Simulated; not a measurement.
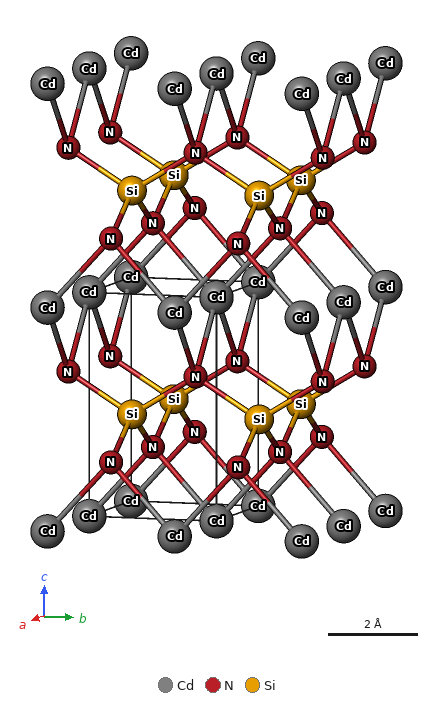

Figure 1. The input geometry (ball-and-stick view of the cell of the calculation, repeated 2 × 2 × 2, seen slightly off an axis). Near neighbours in the crystal (not all of them lie inside the picture): Cd has 4 N at 2.23 Å; N has 2 Cd at 2.23 Å and 2 Si at 1.77 Å; Si has 4 N at 1.77 Å.

## Single-point calculation of CdSiN$_{2}$

System: CdSiN$_{2}$ (P-4m2, 4 atoms in the cell).
Method: DFT, LDA, plane waves, PAW, no spin polarisation.

The structure was built on a prototype by a generator; it need not be a known phase. The geometry comes from this level: r2SCAN. It belongs to a series of runs on one base structure; here: drawn settings.

**Input**
```yaml
crystal:
  lattice:
    - [3.0339884469, 0.0, 0.0]
    - [0.0, 3.0339884469, 0.0]
    - [0.0, 0.0, 5.1102333306]
  atoms:
    - { symbol: Cd, position: [0.0, 0.0, 0.0] }
    - { symbol: "N", position: [0.0, 0.5, 0.3197391371] }
    - { symbol: Si, position: [0.5, 0.5, 0.5] }
    - { symbol: "N", position: [0.5, 0.0, 0.6802608629] }
kpoints:
  mp_grid: { grid: [4, 4, 4] }
hamiltonian:
  xc: lda
scf:
  occupations: { method: fixed }
output:
  optics:
    e_range: [0, 30]
    de: 0.05
    sigma: 0.15
    scissors: 2.5
    scheme: gaussian
    bands: { spectra_wanted_up_to: 30 }
    kdotp_interpolation: "off"
  write_density: true
  write_potential: true
  elf: true
  volumetric_format: npy
```

Machine: 4 threads of Arm Neoverse V2, 24 GiB of memory available, shared host.

Command:
```bash
dft run input.yaml --threads 4 --pin off --max-ram 3686MiB --backend cpu --events-out ev --progress --plain --runs-dir out
```

**Log**
```
Engine: dft, aarch64-unknown-linux-gnu
Pseudopotentials: kind: paw
Pseudopotential: Cd, paw, valence charge 20, recommended cutoff 420 eV (normal), Cd.paw
Pseudopotential: N, paw, valence charge 5, recommended cutoff 420 eV (normal), N.paw
Pseudopotential: Si, paw, valence charge 4, recommended cutoff 420 eV (normal), Si.paw
Functional definition: SPW92
  exchange = slater_x
  correlation = pw_c
Crystal: 4 atoms, lattice volume = 47.040 Å³
Basis set: ecut = 420 eV, 913 PW (Γ)
Bands: 21, of which v1, the nominal top of the filled ones, is band 17 counted from 1 (16 counted from 0)
Symmetry: 8 space group operations
Space group: P-4m2 (ITA 115), of the structure as read, at distance tolerance 3.6e-5 Å
k-points: 18 of 64 (time reversal used)
Non-local potential: Cd, projectors of the file, l = 0: 3, l = 1: 2, l = 2: 2, l = 3: 1
Non-local potential: N, projectors of the file, l = 0: 2, l = 1: 2, l = 2: 1
Non-local potential: Si, projectors of the file, l = 0: 2, l = 1: 2, l = 2: 2
PAW form: soft (Blöchl's): semilocal exchange-correlation on the pseudo side does not see the compensation charge
PAW frozen core: Cd, regenerated for the run's functional, and the local potential with it (the file was generated under x = pbe(κ = 0.804, μ = 0.2195149727645171), c = pbe(β = 0.06672455060314922))
PAW frozen core: N, regenerated for the run's functional, and the local potential with it (the file was generated under x = pbe(κ = 0.804, μ = 0.2195149727645171), c = pbe(β = 0.06672455060314922))
PAW frozen core: Si, regenerated for the run's functional, and the local potential with it (the file was generated under x = pbe(κ = 0.804, μ = 0.2195149727645171), c = pbe(β = 0.06672455060314922))
PAW one-centre angular grid: Cd, 590 points (default); XC on 64 Gauss nodes
PAW one-centre angular grid: N, 110 points (default); XC on 64 Gauss nodes
PAW one-centre angular grid: Si, 110 points (default); XC on 64 Gauss nodes
Initial density: superposition of atomic densities (neutral atoms: chi_scale 0, normalization atom), corrected by the library's trained network
Initial wavefunctions: pseudopotential atomic-orbital guess
Functional: x = slater, c = lda
SCF iter   1: F=—  HF=-9476.413546 eV  |F-HF|=—  |Δ(HF+E_count)|=         —  Δρ=1.21e-2  dr2=6.48e-2  ethr=1.77e-3  ⟨swp⟩=4.9  Hψ=1662  notcnv=0  defer=35
preconditioner: auto → none  [insulator: Δε(μ)=1.064 eV  Ē_g=12.645 eV  n_scr=16 (ndim 8)  ℏωp=27.6 eV  f_vac=0.000  ε∞_Penn≈5.8]
SCF iter   2: F=—  HF=-9476.397558 eV  |F-HF|=—  |Δ(HF+E_count)|=   1.60e-2  Δρ=5.48e-3  dr2=1.03e-2  ethr=1.91e-4  ⟨swp⟩=2.3  Hψ=769  notcnv=0  defer=36
SCF iter   3: F=—  HF=-9476.394542 eV  |F-HF|=—  |Δ(HF+E_count)|=   3.02e-3  Δρ=1.85e-3  dr2=7.35e-4  ethr=3.04e-5  ⟨swp⟩=2.1  Hψ=643  notcnv=0  defer=36
SCF iter   4: F=—  HF=-9476.394378 eV  |F-HF|=—  |Δ(HF+E_count)|=   1.64e-4  Δρ=7.64e-4  dr2=1.25e-4  ethr=2.16e-6  ⟨swp⟩=2.7  Hψ=596  notcnv=0  defer=36
SCF iter   5: F=—  HF=-9476.394345 eV  |F-HF|=—  |Δ(HF+E_count)|=   3.26e-5  Δρ=1.01e-4  dr2=3.04e-6  ethr=3.66e-7  ⟨swp⟩=2.0  Hψ=556  notcnv=0  defer=3
SCF iter   6: F=—  HF=-9476.394340 eV  |F-HF|=—  |Δ(HF+E_count)|=   4.94e-6  Δρ=2.90e-5  dr2=2.24e-7  ethr=8.93e-9  ⟨swp⟩=2.0  Hψ=524  notcnv=0
SCF iter   7: F=—  HF=-9476.394340 eV  |F-HF|=—  |Δ(HF+E_count)|=   1.66e-8  Δρ=5.02e-6  dr2=6.52e-9  ethr=6.58e-10  ⟨swp⟩=2.6  Hψ=598  notcnv=0
SCF iter   8: F=—  HF=-9476.394340 eV  |F-HF|=—  |Δ(HF+E_count)|=  1.89e-10  Δρ=4.93e-7  dr2=2.15e-10  ethr=1.92e-11  ⟨swp⟩=2.0  Hψ=485  notcnv=0
SCF iter   9: F=-9476.394340 eV  HF=-9476.394340 eV  |F-HF|=0.00e0  |Δ(HF+E_count)|=  5.82e-11  Δρ=9.02e-8  dr2=2.65e-12  ethr=1.00e-12  ⟨swp⟩=3.6  Hψ=1294  notcnv=0
SCF 1 converged in 9 iterations: F = -9476.394340 eV  dr2 = 2.65e-12
  greatest PAW one-centre occupation: 1.000 electrons in one spin orbital (limit 2), on the Cd atom at site 0 (counted from 0), in its partial waves of l = 0
NSCF: frozen V_eff on 18 k-points
SCF converged after 9 iterations
Free energy (F): -9476.394340 eV
Harris-Foulkes:  -9476.394340 eV  (|F-HF|=0.00e0)
Internal energy: -9476.394340 eV  (E = F + TS)
E sigma→0 (E₀):  -9476.394340 eV
Fermi energy:    11.378277 eV
--- Per-component energies (eV) ---
  E_band       = -370.696531
  E_kinetic    = 814.102556
  E_local      = -3880.068006  (includes V_loc(G=0)·N_el)
  E_nonlocal   = 159.558614
  E_hartree    = 1771.597342
  E_xc         = -351.134633
  E_vxc        = -423.108986  (∫ρ·V_xc dr)
  E_paw        = -4669.884295  (= ΣΔE_a)
  E_vpaw       = -584.375565  (= ΣTr[D̂ρ^β])
  E_aug_tail   = 0.000196  (compensation charges beyond the density's cutoff)
  E_ewald      = -3321.577101
  E_core_change = 1.010988  (= ΣΔE_core)
  E_smearing   = -0.000000  (= −TS)
  E_closure    = -0.000000  (closes the sum)
  Σ components = -9476.394340   (vs F -9476.394340, Δ=0.00e0)
--- Band table (eV; the first three rows and the last of 18) ---
  k-point 0: bands = ["-89.9984", "-51.1981", "-51.1981", "-51.0449", "-5.4650", "-2.3975", "2.8563", "3.1326", "3.7421", "3.7421", "4.1436", "4.8653", "7.4211", "7.4211", "8.8359", "11.3470", "11.3470", "12.5302", "15.6723", "17.5407", "21.9481"]
  k-point 1: bands = ["-89.9984", "-51.1981", "-51.1981", "-51.0449", "-5.3640", "-2.6147", "2.6189", "3.2321", "3.7036", "3.7036", "4.1437", "5.5230", "7.5927", "7.5927", "8.2792", "11.1288", "11.1288", "13.3916", "15.4866", "17.0186", "20.1357"]
  k-point 2: bands = ["-89.9984", "-51.1981", "-51.1981", "-51.0449", "-5.2486", "-2.8410", "2.4929", "3.2644", "3.6667", "3.6667", "4.1439", "6.4106", "7.5153", "7.7806", "7.7806", "10.8958", "10.8958", "14.9217", "15.3171", "15.5893", "19.3673"]
  k-point 17: bands = ["-89.9953", "-51.2257", "-51.2257", "-51.0397", "-2.4391", "-2.4391", "2.7539", "2.7837", "3.6815", "3.6815", "3.7828", "4.4317", "6.7943", "7.0914", "7.9373", "7.9373", "9.5038", "16.8410", "16.8410", "18.7105", "18.7105"]
```

**File rho_z.tsv**
```
# z_ang	rho[e/angstrom^3]
# format = dft-planar-average/11
# lattice	3.033988447	0.000000000	0.000000000
# lattice	0.000000000	3.033988447	0.000000000
# lattice	0.000000000	0.000000000	5.110233331
# sites	4
# site	48	0.000000000	0.000000000	0.000000000
# site	7	0.000000000	1.516994223	1.633941596
# site	14	1.516994223	1.516994223	2.555116665
# site	7	1.516994223	0.000000000	3.476291735
0.000000	2.256852e0
0.141951	2.084681e0
0.283902	1.647708e0
0.425853	1.128326e0
0.567804	6.973122e-1
0.709755	4.341397e-1
0.851706	3.256696e-1
0.993656	3.203910e-1
1.135607	3.792766e-1
1.277558	4.745263e-1
1.419509	5.705168e-1
1.561460	6.388805e-1
1.703411	6.646915e-1
1.845362	6.377920e-1
1.987313	5.619674e-1
2.129264	4.638483e-1
2.271215	3.777502e-1
2.413166	3.224994e-1
2.555117	3.035289e-1
2.697068	3.224994e-1
2.839019	3.777502e-1
2.980969	4.638483e-1
3.122920	5.619674e-1
3.264871	6.377920e-1
3.406822	6.646915e-1
3.548773	6.388805e-1
3.690724	5.705168e-1
3.832675	4.745263e-1
3.974626	3.792766e-1
4.116577	3.203910e-1
4.258528	3.256696e-1
4.400479	4.341397e-1
4.542430	6.973122e-1
4.684381	1.128326e0
4.826331	1.647708e0
4.968282	2.084681e0
```

**File v_z.tsv**
```
# z_ang	v_es[eV]	v_tot[eV]
# format = dft-planar-average/11
# xc	lda
# density_cutoff_ev	1680
# datasets	Cd=:simpson_from_first_knot:soft:shift=-2331302	N=:simpson_from_first_knot:soft:shift=-528844	Si=:simpson_from_first_knot:soft:shift=-1875348
# lattice	3.033988447	0.000000000	0.000000000
# lattice	0.000000000	3.033988447	0.000000000
# lattice	0.000000000	0.000000000	5.110233331
# sites	4
# site	48	0.000000000	0.000000000	0.000000000
# site	7	0.000000000	1.516994223	1.633941596
# site	14	1.516994223	1.516994223	2.555116665
# site	7	1.516994223	0.000000000	3.476291735
0.000000	3.274467e0	-9.732864e0
0.141951	3.593050e0	-9.259386e0
0.283902	4.468039e0	-7.965786e0
0.425853	5.714055e0	-6.148524e0
0.567804	7.209165e0	-4.056048e0
0.709755	8.856054e0	-1.906185e0
0.851706	1.043990e1	-2.982151e-2
0.993656	1.117880e1	7.218160e-1
1.135607	1.048534e1	-2.066352e-1
1.277558	8.814597e0	-2.242100e0
1.419509	6.918812e0	-4.510267e0
1.561460	5.353504e0	-6.378238e0
1.703411	4.373994e0	-7.552676e0
1.845362	3.694820e0	-8.311584e0
1.987313	3.059119e0	-8.958760e0
2.129264	2.496065e0	-9.523460e0
2.271215	1.947896e0	-1.006673e1
2.413166	1.335508e0	-1.066081e1
2.555117	9.951561e-1	-1.098937e1
2.697068	1.335508e0	-1.066081e1
2.839019	1.947896e0	-1.006673e1
2.980969	2.496065e0	-9.523460e0
3.122920	3.059119e0	-8.958760e0
3.264871	3.694820e0	-8.311584e0
3.406822	4.373994e0	-7.552676e0
3.548773	5.353504e0	-6.378238e0
3.690724	6.918812e0	-4.510267e0
3.832675	8.814597e0	-2.242100e0
3.974626	1.048534e1	-2.066352e-1
4.116577	1.117880e1	7.218160e-1
4.258528	1.043990e1	-2.982151e-2
4.400479	8.856054e0	-1.906185e0
4.542430	7.209165e0	-4.056048e0
4.684381	5.714055e0	-6.148524e0
4.826331	4.468039e0	-7.965786e0
4.968282	3.593050e0	-9.259386e0
```

**File optics_head.txt**
```
# E[eV]	eps2_xx	eps2_yy	eps2_zz	eps2_xy	eps2_xz	eps2_yz	eps1_xx	eps1_yy	eps1_zz	eps1_xy	eps1_xz	eps1_yz	loss_summed_bands_xx	loss_summed_bands_yy	loss_summed_bands_zz	eps1_completed_xx	eps1_completed_yy	eps1_completed_zz	eps2_completed_xx	eps2_completed_yy	eps2_completed_zz	loss_completed_xx	loss_co
# format = dft-optics/6
# eps_inf(xx yy zz) = 5.901205 5.901205 5.309616
# eps_inf_bands = all
# eps_inf_summed_bands(xx yy zz) = 5.853688 5.853688 5.264222
# eps_inf_completed(xx yy zz) = 5.901205 5.901205 5.309616
# k_sum = mesh_points (output.optics.kdotp_interpolation: off)
# eps_inf_relative_error = 0.2228
# f_sum_n_eff(xx yy zz) = 23.638570 23.638570 23.385258 of n_electrons = 34.000000
# f_sum_n_eff_momentum_only(xx yy zz) = 18.657124 18.657124 18.234256
# loss_f_sum_n_eff(xx yy zz) = 28.010833 28.010833 27.610102
# perfect_screening_sum(xx yy zz) = 0.829168 0.829168 0.810038
# perfect_screening_sum_on_rows(xx yy zz) = 0.825222 0.825222 0.810297
# the maxima of the summed bands' own loss function (the loss_summed_bands columns) are measured between the rows too: peak_sampling_summed_bands says what part of their heights the rows count for, and missed_extrema_summed_bands lists those of which they count for under four fifths, the half width
# peak_sampling_summed_bands_xx(least_part_sampled least_sampled_at_ev n_extrema n_missed) = 2.836269e-1 3.9859376608812975 45 1
# missed_extrema_summed_bands_xx_0(kind at_ev height curvature_half_width_ev lorentzian_area_ev part_sampled) = finite 3.9859376608812975 2.889409e0 1.016080e-2 9.223310e-2 2.836269e-1
# peak_sampling_summed_bands_yy(least_part_sampled least_sampled_at_ev n_extrema n_missed) = 2.836269e-1 3.985937660881297 45 1
# missed_extrema_summed_bands_yy_0(kind at_ev height curvature_half_width_ev lorentzian_area_ev part_sampled) = finite 3.985937660881297 2.889409e0 1.016080e-2 9.223310e-2 2.836269e-1
# peak_sampling_summed_bands_zz(least_part_sampled least_sampled_at_ev n_extrema n_missed) = 8.063912e-1 9.066386410398716 43 0
# peak_sampling_completed and missed_extrema_completed say the same of the loss function that is bounded in the bands left out (the loss_completed columns), of its maxima between two points that are bounded alone
# peak_sampling_completed_xx(least_part_sampled least_sampled_at_ev n_extrema n_missed) = 2.518223e-1 3.984547749926037 45 1
# missed_extrema_completed_xx_0(kind at_ev height curvature_half_width_ev lorentzian_area_ev part_sampled) = finite 3.984547749926037 2.781125e0 1.043104e-2 9.113768e-2 2.518223e-1
# peak_sampling_completed_yy(least_part_sampled least_sampled_at_ev n_extrema n_missed) = 2.518223e-1 3.984547749926037 45 1
# missed_extrema_completed_yy_0(kind at_ev height curvature_half_width_ev lorentzian_area_ev part_sampled) = finite 3.984547749926037 2.781125e0 1.043104e-2 9.113768e-2 2.518223e-1
# peak_sampling_completed_zz(least_part_sampled least_sampled_at_ev n_extrema n_missed) = 8.194521e-1 9.065627853618718 43 0
# n_bands = 57
# n_bands_set_by = photon_energy
# the loss_summed_bands columns' heights are not shown to be converged in n_bands (drawn for output.optics.bands)
# valid_up_to_ev = 43.407248
# least_direct_gap_ev = 1.183219e0 at k(fractional) = 0.000000 0.000000 0.000000, k_point = 0, channel = 0, bands = 16 17 (counted from 0)
# evaluated_top_ev = 148.400000
# all_electron_strengths = true
# band_completion = completed
# the eps1, eps2 and loss_summed_bands columns, and eps_inf_summed_bands or eps1_interband_at_0, are the summed bands' own on every row. eps_inf is eps_inf_completed where that is given along all three axes. loss_summed_bands is the loss function of that eps1 and eps2 (beside carriers the total's).
# response = whole
# tolerance = 0.01
# method = lanczos_chains
# lanczos_steps = 6
# chains_run = together
# ended_by = wanted_rows_settled
# boundable_up_to_ev = 43.407240
# wanted_up_to_ev = 30.000000
# the run works to bound the rows up to wanted_up_to_ev and no higher ones, so that a peak of the completed columns over that energy may read nan with no warning: a higher spectra_wanted_up_to under output.optics.bands (a deck at auto types it in the place of auto) has the run work for it too
# bound_at_0(xx yy zz) = bounded bounded bounded
# rows_by_bound_xx(bounded bounds_too_wide limited_by_band_error limited_by_mesh_spread above_boundable_range not_finite) = 601 0 0 0 0 0
# rows_by_bound_yy(bounded bounds_too_wide limited_by_band_error limited_by_mesh_spread above_boundable_range not_finite) = 601 0 0 0 0 0
# rows_by_bound_zz(bounded bounds_too_wide limited_by_band_error limited_by_mesh_spread above_boundable_range not_finite) = 601 0 0 0 0 0
# bounded_ranges_ev_xx = 0.000000-30.000000
# bounded_ranges_ev_yy = 0.000000-30.000000
# bounded_ranges_ev_zz = 0.000000-30.000000
```

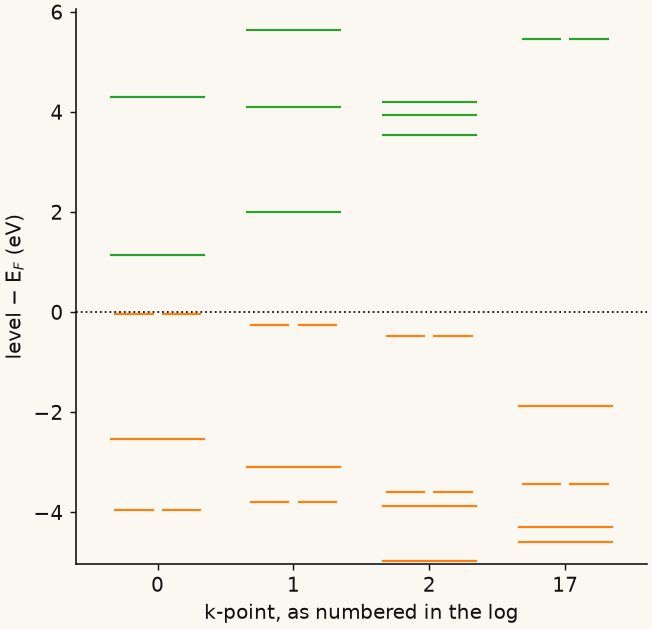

Figure 2. Kohn–Sham levels near the Fermi level (dotted) at the few k-points that the log prints; levels within 0.02 eV of each other stand side by side. Among these points the highest filled and lowest empty levels are 1.18 eV apart; the gap on the full mesh, 1.15 eV, has an edge at a point that isn't printed.

**Key numbers**

- outcome: converged
- space group (tolerance 0.01 Å): P-4m2 (115)
- electrons treated: 34
- free energy: −9476.3943 eV
- Fermi energy: 11.378 eV
- gap on the k-point mesh: 1.15 eV
- wall time: 3.2 s (CPU time 11 s)
- peak memory: 0.39 GiB

**Notes**

Settings chosen away from the usual ones: drawn settings.
